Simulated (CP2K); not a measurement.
# Near-edge X-ray absorption of 2-chlorothiophene by TDDFT

Where do the core excitations of 2-chlorothiophene lie (S L₂,₃ edge), and which settings decide that?

Method: linear-response TDDFT with core-valence separation, all-electron GAPW, in CP2K 2026.2.

### 1. Starting point

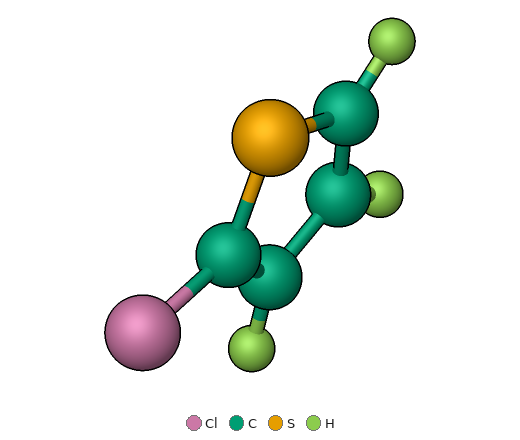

The cell as given, from a free direction (chlorine pink, carbon teal, sulfur orange, hydrogen green).

Bond lengths: Cl1–C2 1.717 Å, C2–C3 1.371 Å, C3–C4 1.428 Å, C4–C5 1.380 Å, C2–S6 1.693 Å, C5–S6 1.716 Å, C3–H7 1.083 Å, C4–H8 1.083 Å, C5–H9 1.082 Å. Angles: Cl1–C2–C3 126.6°, Cl1–C2–S6 119.8°, C3–C2–S6 113.5°, C2–C3–C4 111.2°, C2–C3–H7 124.0°, C4–C3–H7 124.9°, C3–C4–C5 112.0°, C3–C4–H8 124.6°, C5–C4–H8 123.4°, C4–C5–S6 111.9°, C4–C5–H9 127.9°, S6–C5–H9 120.1°, C2–S6–C5 91.4°.

### 2. Relaxing the start structure

The start structure is a rough guess, built from the bonding pattern.

run.inp

```
&GLOBAL
  PROJECT mol
  RUN_TYPE GEO_OPT
  PRINT_LEVEL LOW
  PREFERRED_DIAG_LIBRARY SCALAPACK
&END GLOBAL
&MOTION
  &GEO_OPT
    OPTIMIZER BFGS
    MAX_ITER 60
    MAX_FORCE 6.0E-4
    MAX_DR 6.0E-3
    RMS_DR 3.0E-3
  &END GEO_OPT
&END MOTION
&FORCE_EVAL
  &DFT
    BASIS_SET_FILE_NAME BASIS_MOLOPT_UZH
    POTENTIAL_FILE_NAME POTENTIAL_UZH
    CHARGE 0
    &MGRID
      CUTOFF 320
      REL_CUTOFF 40
    &END MGRID
    &SCF
      EPS_SCF 1.0E-6
      MAX_SCF 60
    &END SCF
    &XC
      &XC_FUNCTIONAL PBE
      &END XC_FUNCTIONAL
    &END XC
  &END DFT
  &SUBSYS
    &CELL
      ABC 13 13 13
      PERIODIC XYZ
    &END CELL
    &TOPOLOGY
      &CENTER_COORDINATES
      &END CENTER_COORDINATES
    &END TOPOLOGY
    &COORD
      Cl    2.885500    0.719100   -0.097100
      C     1.194300    0.430100   -0.026700
      C     0.567400   -0.786600   -0.113400
      C    -0.849800   -0.644300   -0.015400
      C    -1.227200    0.674000    0.140800
      S     0.125700    1.728500    0.168200
      H     1.087900   -1.727400   -0.239600
      H    -1.555500   -1.465300   -0.057200
      H    -2.228100    1.071800    0.240300
    &END COORD
    &KIND Cl
      BASIS_SET TZV2P-MOLOPT-PBE-GTH-q7
      POTENTIAL GTH-PBE-q7
    &END KIND
    &KIND C
      BASIS_SET TZV2P-MOLOPT-PBE-GTH-q4
      POTENTIAL GTH-PBE-q4
    &END KIND
    &KIND S
      BASIS_SET TZV2P-MOLOPT-PBE-GTH-q6
      POTENTIAL GTH-PBE-q6
    &END KIND
    &KIND H
      BASIS_SET TZV2P-MOLOPT-PBE-GTH-q1
      POTENTIAL GTH-PBE-q1
    &END KIND
  &END SUBSYS
&END FORCE_EVAL
```

On the command line:

```sh
> OMP_NUM_THREADS=2 cp2k.psmp -i run.inp -o run.out
```

Numbers of over 12 decimals in the logs are rounded to 6 here.

Log:

```text
 [... set-up and first SCF ...]
    17 DIIS/Diag.  0.64E-06    1.7     0.00000092       -49.6984890484 -7.39E-13
  *** SCF run converged in    17 steps ***
  Electronic density on regular grids:        -32.0000000000        0.0000000000
  Core density on regular grids:               31.9999999972       -0.0000000028
  Total charge density on r-space grids:       -0.0000000027
  Total charge density g-space grids:          -0.0000000027
  Overlap energy of the core charge distribution:               2.02491e-06
[...]
Total charge density on r-space grids:       -0.0000000027
  Total charge density g-space grids:          -0.0000000027
  Overlap energy of the core charge distribution:               1.8856e-06
  Self energy of the core charge distribution:               -115.420388
  Core Hamiltonian energy:                                     31.167996
  Hartree energy:                                              47.699206
  Exchange-correlation energy:                                -13.146119
  Total energy:                                               -49.699304
 ENERGY| Total FORCE_EVAL ( QS ) energy [hartree]            -49.699304
```

The job ended after 2.9 min (2 threads of Arm Neoverse V2, shared host; peak memory 1.1 GiB).

The optimisation converged. Bond lengths (Å): Cl1–C2 1.721, C2–C3 1.377, C2–S6 1.729, C3–C4 1.424, C4–C5 1.376, C5–S6 1.721, C–H 1.085 to 1.088.

### 3. S L₂,₃ edge, PBEh(45%), aug-pc-1

One atom of each bonding pattern is excited: S6 (bonded to 2 C).

run.inp

```
&GLOBAL
  PROJECT mol
  RUN_TYPE ENERGY
  PRINT_LEVEL LOW
  PREFERRED_DIAG_LIBRARY SCALAPACK
&END GLOBAL
&FORCE_EVAL
  &DFT
    BASIS_SET_FILE_NAME EMSL_BASIS_SETS
    POTENTIAL_FILE_NAME POTENTIAL
    AUTO_BASIS RI_XAS MEDIUM
    CHARGE 0
    &MGRID
      CUTOFF 300
      REL_CUTOFF 50
      NGRIDS 5
    &END MGRID
    &QS
      METHOD GAPW
    &END QS
    &POISSON
      PERIODIC NONE
      PSOLVER WAVELET
    &END POISSON
    &SCF
      SCF_GUESS ATOMIC
      EPS_SCF 1.0E-07
      MAX_SCF 60
    &END SCF
    &RELATIVISTIC
      METHOD ZORA
      ZORA_TYPE MP
      TRANSFORMATION ATOM
    &END RELATIVISTIC
    &XC
      &XC_FUNCTIONAL
        &HYB_GGA_XC_PBEH
          _BETA 0.45
        &END HYB_GGA_XC_PBEH
      &END XC_FUNCTIONAL
      &HF
        FRACTION 0.45
        &MEMORY
          MAX_MEMORY 4800
        &END MEMORY
      &END HF
    &END XC
    &XAS_TDP
      &DONOR_STATES
        DEFINE_EXCITED BY_INDEX
        ATOM_LIST 6
        STATE_TYPES 2p
        N_SEARCH 14
        LOCALIZE
      &END DONOR_STATES
      TAMM_DANCOFF T
      N_EXCITED 16
      EXCITATIONS RCS_SINGLET
      EXCITATIONS RCS_TRIPLET
      SOC
      GRID S 150 200
      &KERNEL
        RI_REGION 3
        &XC_FUNCTIONAL
          &HYB_GGA_XC_PBEH
            _BETA 0.45
          &END HYB_GGA_XC_PBEH
        &END XC_FUNCTIONAL
        &EXACT_EXCHANGE
          FRACTION 0.45
        &END EXACT_EXCHANGE
      &END KERNEL
    &END XAS_TDP
    &LOCALIZE
    &END LOCALIZE
  &END DFT
  &SUBSYS
    &CELL
      ABC 14 14 14
      PERIODIC NONE
    &END CELL
    &TOPOLOGY
      &CENTER_COORDINATES
      &END CENTER_COORDINATES
    &END TOPOLOGY
    &COORD
      Cl    2.907873    0.710720   -0.100494
      C     1.212222    0.426116   -0.026509
      C     0.565937   -0.786328   -0.111374
      C    -0.846805   -0.636229   -0.013815
      C    -1.239743    0.673222    0.141397
      S     0.108396    1.742724    0.170460
      H     1.084958   -1.732344   -0.240076
      H    -1.547270   -1.467361   -0.058572
      H    -2.245568    1.069480    0.238983
    &END COORD
    &KIND Cl
      BASIS_SET aug-pc-1
      POTENTIAL ALL
    &END KIND
    &KIND C
      BASIS_SET aug-pc-1
      POTENTIAL ALL
    &END KIND
    &KIND S
      BASIS_SET aug-pc-1
      POTENTIAL ALL
    &END KIND
    &KIND H
      BASIS_SET aug-pc-1
      POTENTIAL ALL
    &END KIND
  &END SUBSYS
&END FORCE_EVAL
```

Log:

```text
[banner, memory and clock lines left out]
 [... set-up lines ...]
 [... banner ...]
 TOTAL NUMBERS AND MAXIMUM NUMBERS
  Total number of            - Atomic kinds:                                   4
                             - Atoms:                                          9
                             - Shell sets:                                    63
                             - Shells:                                        73
                             - Primitive Cartesian functions:                127
                             - Cartesian basis functions:                    185
                             - Spherical basis functions:                    173
  Maximum angular momentum of the orbital basis functions:                     2
 SCF PARAMETERS         Density guess:                                    ATOMIC
                        max_scf:                                              60
                        max_scf_history:                                       0
                        max_diis:                                              4
                        eps_scf:                                        1.00E-07
                        eps_scf_history:                                0.00E+00
                        eps_diis:                                       1.00E-01
                        eps_eigval:                                     1.00E-05
                        level_shift [a.u.]:                             0.000000
                        Mixing method:                           DIRECT_P_MIXING
                        No outer SCF
 Extrapolation method: initial_guess
 Number of electrons:                                                         60
 Number of occupied orbitals:                                                 30
 Number of molecular orbitals:                                                30
 Number of orbital functions:                                                173
 Number of independent orbital functions:                                    173
 SCF WAVEFUNCTION OPTIMIZATION
  Step     Update method      Time    Convergence         Total energy    Change
     1 P_Mix/Diag. 0.40E+00   15.4     0.97723777     -1017.6064087749 -1.02E+03
     2 P_Mix/Diag. 0.40E+00    4.4     0.67745324     -1016.7033615128  9.03E-01
     3 P_Mix/Diag. 0.40E+00    4.5     0.46845423     -1016.2818899719  4.21E-01
     4 P_Mix/Diag. 0.40E+00    4.4     0.31624308     -1016.0732357018  2.09E-01
     5 P_Mix/Diag. 0.40E+00    4.5     0.20838465     -1015.9644347354  1.09E-01
     6 P_Mix/Diag. 0.40E+00    4.4     0.13540375     -1015.9052438146  5.92E-02
     7 P_Mix/Diag. 0.40E+00    4.3     0.08721914     -1015.8720016694  3.32E-02
     8 DIIS/Diag.  0.19E-02    4.4     0.06151816     -1015.8529094898  1.91E-02
     9 DIIS/Diag.  0.17E-03    4.4     0.00023415     -1015.8255821971  2.73E-02
    10 DIIS/Diag.  0.25E-03    4.5     0.00051397     -1015.8255819551  2.42E-07
    11 DIIS/Diag.  0.10E-03    4.6     0.00012869     -1015.8255823738 -4.19E-07
    12 DIIS/Diag.  0.40E-04    4.5     0.00004206     -1015.8255824079 -3.41E-08
    13 DIIS/Diag.  0.12E-04    4.5     0.00001182     -1015.8255824108 -2.91E-09
    14 DIIS/Diag.  0.41E-05    4.5     0.00000491     -1015.8255824110 -2.74E-10
    15 DIIS/Diag.  0.16E-05    4.6     0.00000181     -1015.8255824111 -2.49E-11
    16 DIIS/Diag.  0.65E-06    4.5     0.00000046     -1015.8255824111 -1.36E-12
    17 DIIS/Diag.  0.25E-06    4.5     0.00000021     -1015.8255824111  1.14E-13
    18 DIIS/Diag.  0.12E-06    4.5     0.00000012     -1015.8255824111 -1.36E-12
    19 DIIS/Diag.  0.85E-07    4.5     0.00000006     -1015.8255824111  5.68E-13
  *** SCF run converged in    19 steps ***
  Electronic density on regular grids:        -39.0745956473       20.9254043527
  Core density on regular grids:               60.0000000000       -0.0000000000
  Hard and soft densities (Lebedev):         -255.1224465988     -234.1970418300
  Total Rho_soft + Rho1_hard - Rho1_soft      -60.0000004160
  Total charge density (r-space):              -0.0000004160
  Total Rho_soft + Rho0_soft (g-space):         0.0000000627
  Overlap energy of the core charge distribution:               7.45157e-06
  Self energy of the core charge distribution:               -491.468327
  Core Hamiltonian energy:                                   -525.656216
  Hartree energy:                                             147.621476
  Exchange-correlation energy:                                -11.502773
  Hartree-Fock Exchange energy:                               -33.459670
  GAPW| Exc from hard and soft atomic rho1:                   -31.412906
  GAPW| local Eh = 1 center integrals:                        -69.947174
  Total energy:                                             -1015.825582
  !===========================================================================!
  !                              XAS TDP                                      !
  !    Starting TDDFPT driven X-rays absorption spectroscopy calculations     !
  !===========================================================================!
  # Create and initialize the XAS_TDP environment
 LOCALIZE| The spread relative to a set of orbitals is computed
 LOCALIZE| Orbitals to be localized: Those with index between          1 and       14
 LOCALIZE| Spread defined by the Berry phase operator
 LOCALIZE| Optimal unitary transformation generated by Jacobi algorithm
  XAS_TDP| Reference calculation: Restricted Closed-Shell Kohn-Sham
  XAS_TDP| Tamm-Dancoff Approximation (TDA): On
  XAS_TDP| Transition Dipole Representation: VELOCITY
  XAS_TDP| EPS_PGF_XAS: 1.0E-05 (= EPS_PGF_ORB)
  XAS_TDP| EPS_FILTER: 1.0E-10
  XAS_TDP| Radial Grid(s) Info: Kind,  na,  nr
                                   S, 150, 200
  XAS_TDP| RI Region's Radius:  3.00 Ang
  XAS_TDP| XC Kernel Functional(s) used for the kernel:
 [... set-up lines ...]
  XAS_TDP| Exact Exchange Kernel: Yes
  EXACT_EXCHANGE| Scale: 0.450
  EXACT_EXCHANGE| Potential : Coulomb
  EXACT_EXCHANGE| EPS_SCREENING: 1.0E-08
  XAS_TDP| Overlap matrix occupation:  1.00
  # Localizing core orbitals for better identification
    Spread Functional     sum_in -w_i ln(|z_in|^2)    sum_in w_i(1-|z_in|^2)
                          sum_in w_i(1-|z_in|^2)/n
    Initial Spread (Berry) :                 4.9521242376        4.8467165383
                                             0.3461940385
    Localization by iterative Jacobi rotation
    Localization  for spin   1 converged in   7587 iterations
    Spread Functional     sum_in -w_i ln(|z_in|^2)    sum_in w_i(1-|z_in|^2)
                          sum_in w_i(1-|z_in|^2)/n
    Total Spread (Berry) :                   1.8858379097        1.8829085311
                                             0.1344934665
  # Diagonalize localized MOs wrt the KS matrix in the subspace of each excited
    atom for better donor state identification.
  # Assign the relevant subset of the   14  lowest energy MOs to excited atoms
                    Associated    Associated        Distance to   MO spread (Ang^2)
  Spin  MO index    atom index     atom kind    MO center (Ang)   -w_i ln(|z_ij|^2)
     1         2             6             S          2.523E-06           3.549E-03
     1         8             6             S          2.048E-03           7.608E-02
     1        12             6             S          2.157E-04           6.827E-02
     1        13             6             S          1.844E-03           6.821E-02
     1        14             6             S          4.346E-05           6.815E-02
  # Integrating the xc kernel on the atomic grids ...
      Excited atom, natoms in RI_REGION:
                 6                    7
  # Computing the RI 3-center Coulomb integrals ...
  # Computing the RI 3-center Exchange integrals for batch    1(/   1) of 1 atoms of kind: S
  # Start of calculations for donor state of type 2p for atom   6 of kind S
    The following localized MO(s) have been associated with the donor state(s)
    based on the overlap with the components of a minimal STO basis:
                                             Spin   MO index     overlap(sum)
                                                1         12          1.25550
                                                1         13          1.24329
                                                1         14          1.14608
    The next best overlap for spin 1 is 0.00842 for MO with index    8
    Mulliken population analysis retricted to the associated MO(s) yields:
                                                  Spin  MO index     charge
                                                     1        12      1.002
                                                     1        13      1.000
                                                     1        14      1.000
    Calculations done:
    First singlet XAS excitation energy (eV):                164.122461
    First triplet XAS excitation energy (eV):                163.837337
    First SOC XAS excitation energy (eV):                    163.506143
  !===========================================================================!
  !     End of TDDFPT driven X-rays absorption spectroscopy calculations      !
  !===========================================================================!
 ENERGY| Total FORCE_EVAL ( QS ) energy [hartree]          -1015.825582
```

Wall time 1.8 min (2 threads); peak memory 2.1 GiB; 3 min of CPU time.

173 basis functions. The leading line of an atom is its first one with 35 % of the strongest within 2.5 eV of its lowest line over the strength cut. The first lines with a strength over 0.0003, states within 0.01 eV together:

| atom | energy (eV) | states | strength, one atom |
| --- | --- | --- | --- |
| S6 (bonded to 2 C) | 163.69 | 2 | 0.0019 |
|  | 163.77 | 3 | 0.0007 |
|  | 163.82 | 1 | 0.0004 |
|  | 163.96 | 2 | 0.0005 |
|  | 164.19 | 1 | 0.0018 |
|  | 164.82 | 1 | 0.0021 |
|  | 164.99 | 1 | 0.0009 |

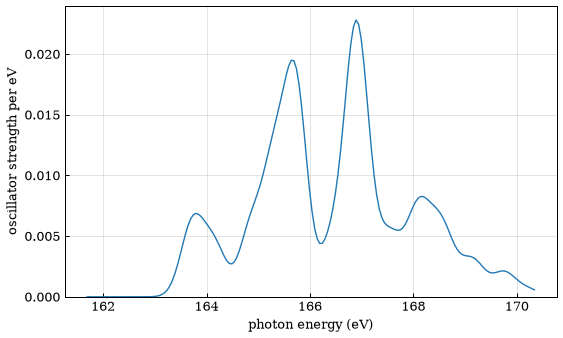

The S L₂,₃ spectrum of all atoms, Gaussian full width 0.5 eV.

### 4. GW2X correction, S L₂,₃ edge

Changed: GW2X switched on. The orbitals of the earlier run with this functional and basis are copied in, so most of the SCF is skipped.

run.inp: that of step 3 with these lines changed.

```diff
@@ -25,3 +25,3 @@
     &SCF
-      SCF_GUESS ATOMIC
+      SCF_GUESS RESTART
       EPS_SCF 1.0E-07
@@ -72,2 +72,4 @@
       &END KERNEL
+      &GW2X
+      &END GW2X
     &END XAS_TDP
```

Log:

```text
 [... SCF ...]
 Total energy:                                             -1015.825582
 [...]
  # Start of calculations for donor state of type 2p for atom   6 of kind S
    The following localized MO(s) have been associated with the donor state(s)
    based on the overlap with the components of a minimal STO basis:
                                             Spin   MO index     overlap(sum)
                                                1         12          1.25550
                                                1         13          1.24329
                                                1         14          1.14608
    The next best overlap for spin 1 is 0.00842 for MO with index    8
    Mulliken population analysis retricted to the associated MO(s) yields:
                                                  Spin  MO index     charge
                                                     1        12      1.002
                                                     1        13      1.000
                                                     1        14      1.000
    - GW2X correction for donor MO with spin  1 and MO index   12:
                             iteration                convergence (eV)
                                     1                        9.346966
                                     2                        1.206496
                                     3                        0.008744
      Final GW2X shift for this donor MO (eV):   2.667648
    - GW2X correction for donor MO with spin  1 and MO index   13:
                             iteration                convergence (eV)
                                     1                        9.362137
[...]
Final GW2X shift for this donor MO (eV):   2.723737
    - GW2X correction for donor MO with spin  1 and MO index   14:
                             iteration                convergence (eV)
[...]
2                        1.233262
                                     3                        0.009191
      Final GW2X shift for this donor MO (eV):   2.700272
    Calculations done:
    First singlet XAS excitation energy (eV):                166.822731
    First triplet XAS excitation energy (eV):                166.508660
    First SOC XAS excitation energy (eV):                    166.185963
    Ionization potentials for XPS (GW2X + SOC):              171.881471
                                                             170.809901
                                                             170.685771
  !===========================================================================!
  !     End of TDDFPT driven X-rays absorption spectroscopy calculations      !
  !===========================================================================!
 ENERGY| Total FORCE_EVAL ( QS ) energy [hartree]          -1013.805055
```

Wall time 34 s (2 threads); peak memory 2.1 GiB; 54 s of CPU time.

The closing ENERGY line (-1013.805 Ha) differs from the SCF total energy (-1015.826 Ha); it is printed after the GW2X step and isn't used here.

The lowest line over the strength cut lies at 166.39 eV, against 163.69 eV (PBEh(45%), aug-pc-1).

Core ionisation energies at this level: S6 170.69/170.81/171.88 eV; the 2p½ level lies 1.13 eV above the 2p3/2 pair.

(Continued in part 2 of 2.)

[Banner, clock and machine lines of the logs are left out without a mark of their own.]

[Logs are printed without paths, hosts, clocks, repeated set-up lines and the standing remarks that a program may print on its own settings, such as how far it seeks lower states.]

[Hosts, paths, dates, database ids (printed as entryN), source tags and the programs' standing remarks are cut or masked in the printed files.]
